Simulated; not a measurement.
# CH₅ClOSi: what the fields show

Input

```
crystal:
  periodic: [false, false, false]
  atoms:
    - { symbol: Si, position_ang: [-0.506874, 0.703205, -0.086663] }
    - { symbol: C, position_ang: [0.945793, -0.436109, 0.181077] }
    - { symbol: O, position_ang: [-1.575681, -0.31619, -0.83709] }
    - { symbol: H, position_ang: [-1.125322, -1.172303, -0.756426] }
    - { symbol: H, position_ang: [-0.241765, 1.903133, -0.907512] }
    - { symbol: Cl, position_ang: [-1.235495, 1.392262, 1.718115] }
    - { symbol: H, position_ang: [1.315102, -0.790551, -0.789997] }
    - { symbol: H, position_ang: [1.789516, 0.024027, 0.706402] }
    - { symbol: H, position_ang: [0.634925, -1.307373, 0.772194] }
magnetization:
  spin_polarized: true
basis:
  gaussian: { orbitals: "6-31G*" }
hamiltonian:
  xc: pbe0
  dispersion: d4
relax:
  f_tol: 0.03
  max_steps: 50
output:
  orbitals: {}
```

Command:

```sh
dft run input.yaml --threads 2 --pin off --max-ram 3072MiB --backend cpu --events-out ev --progress --plain --runs-dir out
```

The fields are those of the relaxed geometry.

All numbers below come from an electronic-structure code, UKS PBE0-D4/6-31G*.

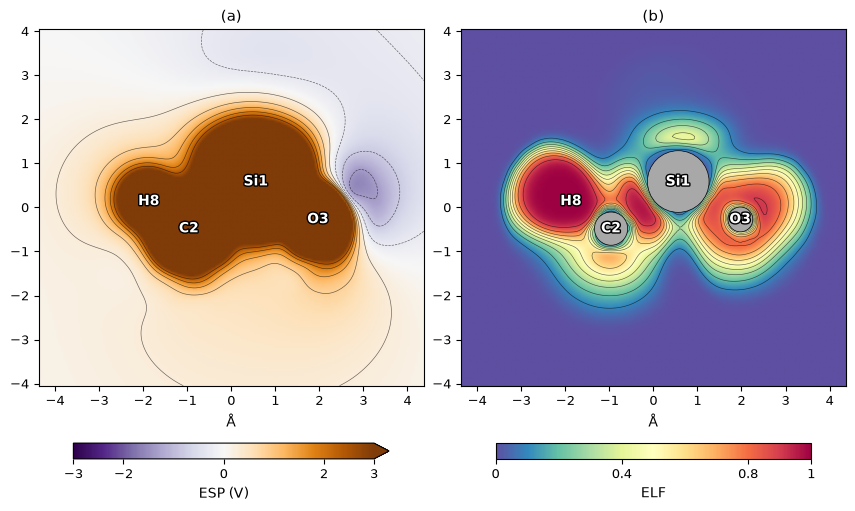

Figure 1. (a) molecular electrostatic potential; (b) electron localisation function on the plane of atoms C2, Si1 and O3. Grey discs cover the atomic cores in the ELF map.

Q: Interpret the plot.

A:
- The section cuts through Si, C, O and H sites.
- Si–O (1.65 Å): the ELF peaks at about 0.85 between the atoms; a shared but strongly polarised pair.
- C–Si (1.86 Å): the ELF peaks at about 0.95 between the atoms (a covalent bond).
- C–H (1.10 Å): the ELF climbs to about 1 towards the hydrogen, as it does in any bond to H; an ordinary covalent bond to hydrogen.
- The ELF also peaks beside O3, away from the bonds: lone-pair regions.
- In this plane, outside the dense part of the molecule, the potential is most negative (−1.6 V) near O3.

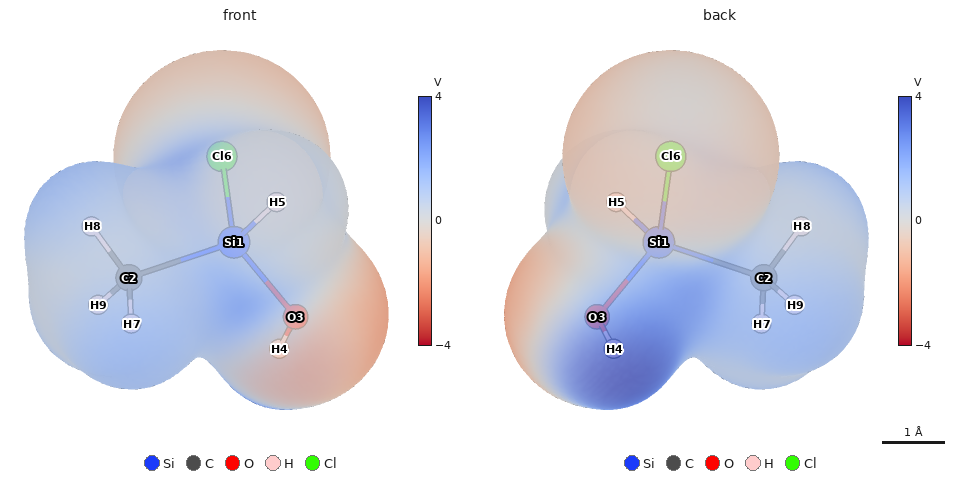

Figure 2. The molecular electrostatic potential painted on the density surface at 0.004 e/bohr³, seen from the front and from behind; red is negative and blue positive.

Q: Which sites attract a positive test charge, and which a negative one?

A: A positive charge is drawn to the negative regions and a negative charge to the positive ones. The most negative region (about −1.5 V) lies over O3, the most positive (about +3.6 V) over H4. O3 is a likely acceptor of a hydrogen bond.

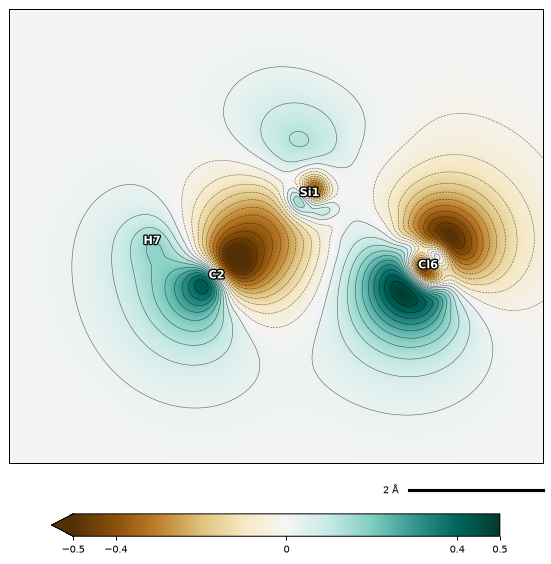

Figure 3. The HOMO on the plane of atoms C2, Si1 and Cl6 (values in Å⁻³ᐟ²; the overall sign is arbitrary).

Q: Where does this orbital lie, and at what energy?

A: By Hirshfeld shares it lies mainly on Cl6 (about 45 %), C2 (about 20 %), Si1 (about 15 %), H5 (about 10 %) and O3 (about 5 %). Its energy is −8.55 eV.

Timing: the PBE0-D4/6-31G* relaxation behind this (9 atoms in its input) needed 35 s (wall time) on 2 threads of Arm Neoverse V1, with a peak memory of 0.22 GiB. The host was shared, so the time is rough. The program was a development build.
